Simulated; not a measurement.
Run report: ZrNH₅O₂F₂, nudged elastic band

ZrNH₅O₂F₂, computed with RKS PBE-D4/def2-SVP.

One setting was made poor on purpose. It belongs to a series of runs on one base structure; here: band between the two ends. Figures and captions count atoms from 1; the log counts them from 0 in places.

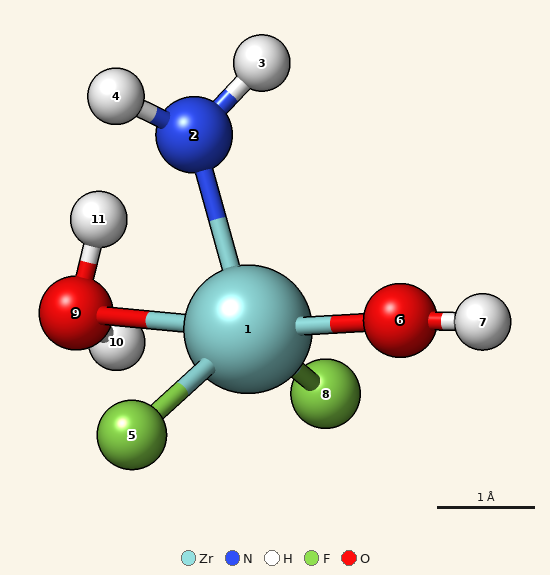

Figure 1. The structure as given in the input (ball-and-stick view, seen at a tilt; atoms are numbered from 1 in the order of the input). Sticks mark near contacts. Bond lengths as drawn: F–Zr 1.93 to 1.95 Å, H–N 1.03 Å, H–O 0.97 to 1.00 Å, N–Zr 2.10 Å and O–Zr 1.93 to 2.43 Å.

## Key numbers

```csv
quantity,value
outcome,converged
"highest image above the start",0.073 eV
"highest image above the end",0.994 eV
hardware,"4 threads of Arm Neoverse V1, 24 GiB of memory available, shared host"
wall time,1.9 min (CPU time 7 min)
peak memory,0.2 GiB
```

## Remarks

A deliberately poor setting: few images. Whether the highest image is a saddle point, and of what order, was not checked.

## The input
```yaml
crystal:
  periodic: [false, false, false]
  atoms:
    - { symbol: Zr, position_ang: [0.077834, -0.116727, 0.13773] }
    - { symbol: "N", position_ang: [-0.015667, -0.028844, 2.238277] }
    - { symbol: H, position_ang: [-0.896258, 0.179173, 2.725867] }
    - { symbol: H, position_ang: [0.741699, 0.356741, 2.81868] }
    - { symbol: F, position_ang: [1.755265, 0.441056, -0.627751] }
    - { symbol: O, position_ang: [-1.158276, 1.2607, -0.397772] }
    - { symbol: H, position_ang: [-1.840263, 1.857698, -0.731305] }
    - { symbol: F, position_ang: [-0.872086, -1.66648, -0.567179] }
    - { symbol: O, position_ang: [1.299649, -2.009627, 1.042842] }
    - { symbol: H, position_ang: [0.797843, -2.781838, 0.714011] }
    - { symbol: H, position_ang: [0.820659, -1.727451, 1.876499] }
basis:
  gaussian: { orbitals: def2-SVP }
hamiltonian:
  xc: pbe
  dispersion: d4
neb:
  order_check: false
  images: 3
  f_tol: 0.05
  max_iterations: 60
  climbing: true
  final_atoms:
    - { symbol: Zr, position_ang: [0.26034902, -0.40588204, -0.06335898] }
    - { symbol: "N", position_ang: [0.39030642, 0.07431551, 2.3493308] }
    - { symbol: H, position_ang: [-0.35040853, 0.70240636, 2.68726643] }
    - { symbol: H, position_ang: [1.29105171, 0.48923364, 2.62290811] }
    - { symbol: F, position_ang: [1.9200927, 0.61212916, 0.00502342] }
    - { symbol: O, position_ang: [-1.39355538, 0.63514122, -0.00470453] }
    - { symbol: H, position_ang: [-2.29638749, 0.76220755, -0.32863504] }
    - { symbol: F, position_ang: [0.28518722, -0.99607904, -1.90907812] }
    - { symbol: O, position_ang: [0.21133569, -2.21954465, 0.73714183] }
    - { symbol: H, position_ang: [0.09814177, -3.0708003, 0.28228372] }
    - { symbol: H, position_ang: [0.29428586, -0.81872642, 2.85172136] }
  initial_path:
    images:
      - { positions_ang: [[0.077834, -0.116727, 0.13773], [-0.015667, -0.028844, 2.238277], [-0.896258, 0.179173, 2.725867], [0.741699, 0.356741, 2.81868], [1.755265, 0.441056, -0.627751], [-1.158276, 1.2607, -0.397772], [-1.840263, 1.857698, -0.731305], [-0.872086, -1.66648, -0.567179], [1.299649, -2.009627, 1.042842], [0.797843, -2.781838, 0.714011], [0.820659, -1.727451, 1.876499]] }
      - { positions_ang: [[0.03671356, -0.05755233, 0.0694137], [-0.01044461, -0.01732836, 2.39968173], [-0.88764383, -0.05505671, 2.90792706], [0.80497331, 0.3156617, 2.95543064], [1.80901508, 0.23363925, -0.64264515], [-1.0789578, 1.47072309, -0.5407089], [-1.89737889, 1.6483854, -0.81917888], [-0.8945908, -1.64492395, -0.61519731], [1.2773686, -1.93669944, 0.893113], [0.7483548, -2.74209067, 0.685141], [0.80298959, -1.45035697, 1.9369221]] }
      - { positions_ang: [[-0.00440688, 0.00162233, 0.00109739], [-0.00522222, -0.00581272, 2.56108647], [-0.87902966, -0.28928643, 3.08998712], [0.86824761, 0.27458241, 3.09218128], [1.86276516, 0.0262225, -0.65753929], [-0.9996396, 1.68074618, -0.68364579], [-1.95449477, 1.43907279, -0.90705276], [-0.9170956, -1.6233679, -0.66321562], [1.2550882, -1.86377188, 0.743384], [0.6988666, -2.70234333, 0.656271], [0.78532018, -1.17326294, 1.99734519]] }
      - { positions_ang: [[0.12797107, -0.20212985, -0.03113079], [0.1925421, 0.0342514, 2.45520863], [-0.6147191, 0.20655997, 2.88862678], [1.07964966, 0.38190802, 2.85754469], [1.89142893, 0.31917583, -0.32625793], [-1.19659749, 1.1579437, -0.34417516], [-2.12544113, 1.10064017, -0.6178439], [-0.31595419, -1.30972347, -1.28614687], [0.73321194, -2.04165827, 0.74026291], [0.39850419, -2.88657181, 0.46927736], [0.53980302, -0.99599468, 2.42453328]] }
      - { positions_ang: [[0.26034902, -0.40588204, -0.06335898], [0.39030642, 0.07431551, 2.3493308], [-0.35040853, 0.70240636, 2.68726643], [1.29105171, 0.48923364, 2.62290811], [1.9200927, 0.61212916, 0.00502342], [-1.39355538, 0.63514122, -0.00470453], [-2.29638749, 0.76220755, -0.32863504], [0.28518722, -0.99607904, -1.90907812], [0.21133569, -2.21954465, 0.73714183], [0.09814177, -3.0708003, 0.28228372], [0.29428586, -0.81872642, 2.85172136]] }
```

Launch command:
```bash
dft run input.yaml --threads 4 --pin off --max-ram 5120MiB --backend cpu --events-out ev --progress --plain --runs-dir out
```

## Log
```
Engine: dft, aarch64-unknown-linux-gnu
Functional definition: PBE
  parameter kappa = 0.804
  parameter beta = 0.06672455060314922
  exchange = pbe_x(kappa = kappa, mu = beta*pi^2/3)
  correlation = pbe_c(beta = beta)
1322 factors; their error is unknown
mean field evaluation 1: about -12348.1346 eV, gradient 1.1e2 eV
mean field evaluation 2: about -12170.2352 eV, gradient 2.9e2 eV
mean field evaluation 4: about -12366.8497 eV, gradient 3.0e1 eV
mean field evaluation 8: about -12368.4139 eV, gradient 3.5e-1 eV
mean field evaluation 16: about -12368.3655 eV, gradient 4.4e-4 eV
mean field -12368.36548107 eV, -454.5290478500 hartree, gradient 6.0e-5 eV, S^2 0.000000; 0 other end points of the search recorded, 0 dependent functions left out
the calculation of the forces begins
reference -12368.36556950 eV, -454.5290510999 hartree; 29, 29 occupied and 97, 97 virtual orbitals, 1322 factors
1322 factors; their error is unknown
mean field evaluation 32: about -12369.2870 eV, gradient 1.5e-1 eV
mean field -12369.28705849 eV, -454.5629151958 hartree, gradient 5.2e-5 eV, S^2 0.000000; 0 other end points of the search recorded, 0 dependent functions left out
[... from here on the field's lines of each further geometry are left out, up to the last ...]
NEB iter   1: max|band force component| = 6.358e0 eV/Å  barrier→ = 2.6560 eV  barrier← = 3.5766 eV  Δτ_max = 0.2000 Å  (154 SCF iters)
NEB iter   2: max|band force component| = 2.541e0 eV/Å  barrier→ = 1.1569 eV  barrier← = 2.0776 eV  Δτ_max = 0.2000 Å  (109 SCF iters)
NEB iter   3: max|band force component| = 2.485e0 eV/Å  barrier→ = 0.4080 eV  barrier← = 1.3287 eV  Δτ_max = 0.0989 Å  (103 SCF iters)
NEB iter   4: max|band force component| = 1.762e0 eV/Å  barrier→ = 0.1368 eV  barrier← = 1.0575 eV  Δτ_max = 0.1985 Å  (97 SCF iters)
NEB iter   5: max|band force component| = 1.177e0 eV/Å  barrier→ = 0.1390 eV  barrier← = 1.0597 eV  Δτ_max = 0.1962 Å  (105 SCF iters)
NEB iter   6: max|band force component| = 5.074e-1 eV/Å  barrier→ = 0.1156 eV  barrier← = 1.0363 eV  Δτ_max = 0.2000 Å  (97 SCF iters)
NEB iter   7: max|band force component| = 3.243e-1 eV/Å  barrier→ = 0.1057 eV  barrier← = 1.0263 eV  CI = image 1  Δτ_max = 0.0879 Å  (95 SCF iters)
NEB iter   8: max|band force component| = 3.324e-1 eV/Å  barrier→ = 0.1160 eV  barrier← = 1.0367 eV  CI = image 1  Δτ_max = 0.0443 Å  (91 SCF iters)
NEB iter   9: max|band force component| = 1.278e-1 eV/Å  barrier→ = 0.1100 eV  barrier← = 1.0307 eV  CI = image 1  Δτ_max = 0.0812 Å  (89 SCF iters)
NEB iter  10: max|band force component| = 1.207e-1 eV/Å  barrier→ = 0.1058 eV  barrier← = 1.0265 eV  CI = image 1  Δτ_max = 0.0662 Å  (90 SCF iters)
NEB iter  11: max|band force component| = 1.775e-1 eV/Å  barrier→ = 0.1008 eV  barrier← = 1.0215 eV  CI = image 1  Δτ_max = 0.0330 Å  (89 SCF iters)
NEB iter  12: max|band force component| = 4.390e-1 eV/Å  barrier→ = 0.0981 eV  barrier← = 1.0188 eV  CI = image 1  Δτ_max = 0.0165 Å  (89 SCF iters)
NEB iter  13: max|band force component| = 1.444e-1 eV/Å  barrier→ = 0.0962 eV  barrier← = 1.0169 eV  CI = image 1  Δτ_max = 0.0330 Å  (92 SCF iters)
NEB iter  14: max|band force component| = 1.203e-1 eV/Å  barrier→ = 0.0923 eV  barrier← = 1.0130 eV  CI = image 1  Δτ_max = 0.0664 Å  (91 SCF iters)
NEB iter  15: max|band force component| = 2.276e-1 eV/Å  barrier→ = 0.0863 eV  barrier← = 1.0070 eV  CI = image 1  Δτ_max = 0.0330 Å  (91 SCF iters)
NEB iter  16: max|band force component| = 8.193e-2 eV/Å  barrier→ = 0.0841 eV  barrier← = 1.0048 eV  CI = image 1  Δτ_max = 0.0667 Å  (91 SCF iters)
NEB iter  17: max|band force component| = 4.208e-1 eV/Å  barrier→ = 0.0800 eV  barrier← = 1.0007 eV  CI = image 1  Δτ_max = 0.0334 Å  (89 SCF iters)
NEB iter  18: max|band force component| = 6.380e-2 eV/Å  barrier→ = 0.0782 eV  barrier← = 0.9989 eV  CI = image 1  Δτ_max = 0.0662 Å  (90 SCF iters)
NEB iter  19: max|band force component| = 6.361e-2 eV/Å  barrier→ = 0.0755 eV  barrier← = 0.9962 eV  CI = image 1  Δτ_max = 0.0669 Å  (87 SCF iters)
NEB iter  20: max|band force component| = 1.474e-1 eV/Å  barrier→ = 0.0742 eV  barrier← = 0.9949 eV  CI = image 1  Δτ_max = 0.0334 Å  (89 SCF iters)
NEB iter  21: max|band force component| = 3.878e-2 eV/Å  barrier→ = 0.0734 eV  barrier← = 0.9941 eV  CI = image 1  Δτ_max = 0.0258 Å  (151 SCF iters)
NEB iter  22: max|band force component| = 5.419e-2 eV/Å  barrier→ = 0.0733 eV  barrier← = 0.9940 eV  CI = image 1  Δτ_max = 0.0311 Å  (31 SCF iters)
the calculation of the forces begins
reference -12369.22986334 eV, -454.5608133126 hartree; 29, 29 occupied and 97, 97 virtual orbitals, 1322 factors
1322 factors; their error is unknown
mean field evaluation 672: about -12368.2926 eV, gradient 7.4e-5 eV
mean field -12368.29257475 eV, -454.5263685924 hartree, gradient 2.0e-5 eV, S^2 0.000000; 1 other end points of the search recorded, 0 dependent functions left out
the calculation of the forces begins
reference -12368.29266221 eV, -454.5263718063 hartree; 29, 29 occupied and 97, 97 virtual orbitals, 1322 factors
NEB iter  23: max|band force component| = 4.518e-2 eV/Å  barrier→ = 0.0731 eV  barrier← = 0.9938 eV  CI = image 1  Δτ_max = 0.0000 Å  (185 SCF iters)
```

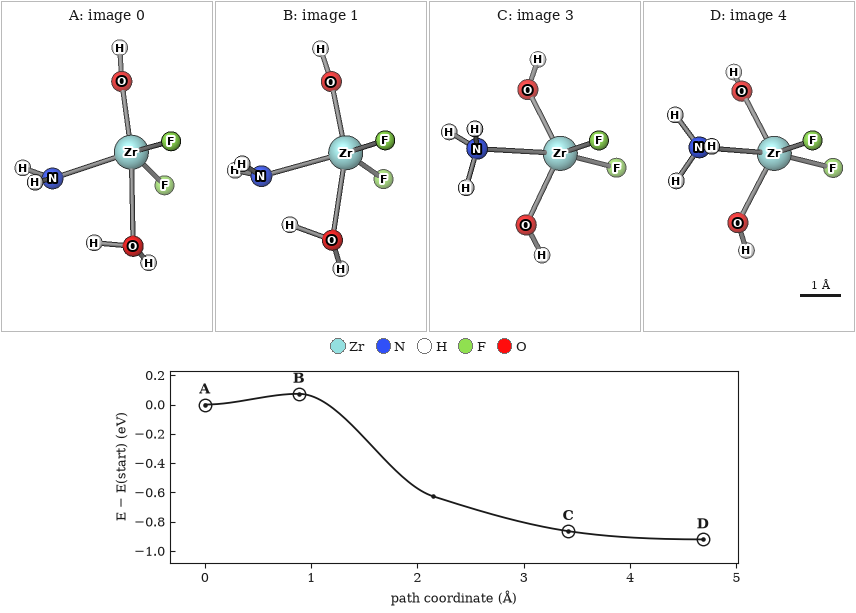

Figure 2. Images of the last band (counted from 0; ball-and-stick, seen at a tilt) above the energy along the path; the line is a cubic interpolation that uses the forces. The highest image is number 1, 0.073 eV above the start and 0.994 eV above the end (the climbing image); the end lies 0.921 eV below the start. The path is 4.68 Å long. The band converged in 23 iterations.

```
Total energy: -12368.51109217 eV, -454.5343989592 hartree
Atom 0 at     0.148454    -0.222295     0.005985 Å, force     0.004496    -0.042242    -0.023032 eV/Å
Atom 1 at     0.040470    -0.151879     2.219786 Å, force     0.001692     0.020006    -0.001574 eV/Å
Atom 2 at    -0.887959    -0.147569     2.662684 Å, force     0.000122    -0.003042     0.008318 eV/Å
Atom 3 at     0.603230     0.550527     2.719460 Å, force    -0.003081     0.001477     0.009347 eV/Å
Atom 4 at     1.797147     0.414477    -0.748987 Å, force     0.002138    -0.000022     0.004182 eV/Å
Atom 5 at    -1.059920     1.246858    -0.313860 Å, force     0.002719     0.008246     0.019846 eV/Å
Atom 6 at    -1.761781     1.906916    -0.384052 Å, force    -0.003867    -0.000484    -0.004198 eV/Å
Atom 7 at    -0.822946    -1.601115    -0.938561 Å, force     0.000559     0.005128     0.002328 eV/Å
Atom 8 at     1.138755    -1.962079     1.073435 Å, force     0.000788     0.002035     0.013972 eV/Å
Atom 9 at     0.834198    -2.883689     0.992453 Å, force     0.002520     0.006970    -0.005783 eV/Å
Atom 10 at     0.680749    -1.385751     1.941556 Å, force    -0.008087     0.001929    -0.023407 eV/Å
Dipole moment:    -0.461474     0.120695     0.667607 e Å
this run last wrote the band of iteration 23 to [file]; this run last wrote the band within `neb.f_tol` of iteration 21 to [file]
```

## The last band as extended XYZ (Å, eV, eV/Å)
```
11
Properties=species:S:1:pos:R:3:forces:R:3 image=0 energy=-12368.58415
Zr    0.0778   -0.1167    0.1377   -0.0087   0.0068   0.0028
N    -0.0157   -0.0288    2.2383    0.0029   0.0043   0.0094
H    -0.8963    0.1792    2.7259   -0.0003   0.0008  -0.0038
H     0.7417    0.3567    2.8187   -0.0026  -0.0014  -0.0032
F     1.7553    0.4411   -0.6278   -0.0003  -0.0039  -0.0001
O    -1.1583    1.2607   -0.3978   -0.0028  -0.0095  -0.0031
H    -1.8403    1.8577   -0.7313    0.0039   0.0058   0.0035
F    -0.8721   -1.6665   -0.5672    0.0053   0.0023  -0.0013
O     1.2996   -2.0096    1.0428    0.0101   0.0031  -0.0129
H     0.7978   -2.7818    0.7140   -0.0003  -0.0144  -0.0004
H     0.8207   -1.7275    1.8765   -0.0071   0.0059   0.0090
11
Properties=species:S:1:pos:R:3:forces:R:3 image=1 energy=-12368.51101
Zr    0.1485   -0.2223    0.0060    0.0045  -0.0422  -0.0230
N     0.0405   -0.1519    2.2198    0.0017   0.0200  -0.0016
H    -0.8880   -0.1476    2.6627    0.0001  -0.0030   0.0083
H     0.6032    0.5505    2.7195   -0.0031   0.0015   0.0093
F     1.7971    0.4145   -0.7490    0.0021   0.0000   0.0042
O    -1.0599    1.2469   -0.3139    0.0027   0.0082   0.0198
H    -1.7618    1.9069   -0.3841   -0.0039  -0.0005  -0.0042
F    -0.8229   -1.6011   -0.9386    0.0006   0.0051   0.0023
O     1.1388   -1.9621    1.0734    0.0008   0.0020   0.0140
H     0.8342   -2.8837    0.9925    0.0025   0.0070  -0.0058
H     0.6807   -1.3858    1.9416   -0.0081   0.0019  -0.0234
11
Properties=species:S:1:pos:R:3:forces:R:3 image=2 energy=-12369.21135
Zr    0.2051   -0.4055   -0.0866    0.0199  -0.0373  -0.0345
N     0.1574   -0.0492    2.3013    0.0305   0.0438   0.0140
H    -0.7843   -0.0065    2.7115    0.0247   0.0339   0.0104
H     0.7249    0.6785    2.7525    0.0193   0.0399   0.0106
F     1.8803    0.3795   -0.6331    0.0091  -0.0168   0.0196
O    -1.1010    1.0448   -0.1569   -0.0121  -0.0536   0.0398
H    -1.8214    1.6876   -0.1719   -0.0221  -0.0467   0.0394
F    -0.5419   -1.5004   -1.4939    0.0517   0.0122  -0.1076
O     0.6972   -2.0913    0.9509   -0.0868  -0.0451  -0.0370
H     0.7384   -2.9830    0.5677   -0.0080  -0.0232  -0.0802
H     0.5558   -0.9900    2.4883   -0.0262   0.0929   0.1255
11
Properties=species:S:1:pos:R:3:forces:R:3 image=3 energy=-12369.44819
Zr    0.2185   -0.4441   -0.0680    0.0452   0.0045  -0.0016
N     0.3435    0.0260    2.3329    0.0060   0.0100   0.0071
H    -0.6227    0.1823    2.6512    0.0199   0.0250   0.0203
H     0.9119    0.7996    2.7003    0.0177   0.0177  -0.0213
F     1.9184    0.4600   -0.2911   -0.0073   0.0037   0.0234
O    -1.3352    0.7520    0.1351   -0.0255  -0.0441   0.0304
H    -1.9313    1.2841   -0.4134   -0.0142  -0.0423  -0.0118
F    -0.1225   -1.1684   -1.8320    0.0439   0.0338  -0.0347
O     0.3141   -2.2102    0.8585   -0.0474  -0.0144  -0.0144
H     0.3464   -3.0651    0.3960   -0.0489  -0.0111  -0.0181
H     0.6691   -0.8519    2.7604    0.0104   0.0172   0.0205
11
Properties=species:S:1:pos:R:3:forces:R:3 image=4 energy=-12369.50484
Zr    0.2603   -0.4059   -0.0634   -0.0030  -0.0001   0.0018
N     0.3903    0.0743    2.3493    0.0000  -0.0022  -0.0017
H    -0.3504    0.7024    2.6873   -0.0022   0.0037   0.0011
H     1.2911    0.4892    2.6229    0.0018   0.0009  -0.0015
F     1.9201    0.6121    0.0050    0.0039   0.0026  -0.0007
O    -1.3936    0.6351   -0.0047   -0.0025   0.0027   0.0013
H    -2.2964    0.7622   -0.3286    0.0020  -0.0016   0.0011
F     0.2852   -0.9961   -1.9091    0.0014   0.0011  -0.0048
O     0.2113   -2.2195    0.7371    0.0009  -0.0064   0.0036
H     0.0981   -3.0708    0.2823   -0.0004   0.0013   0.0010
H     0.2943   -0.8187    2.8517   -0.0019  -0.0021  -0.0011
```
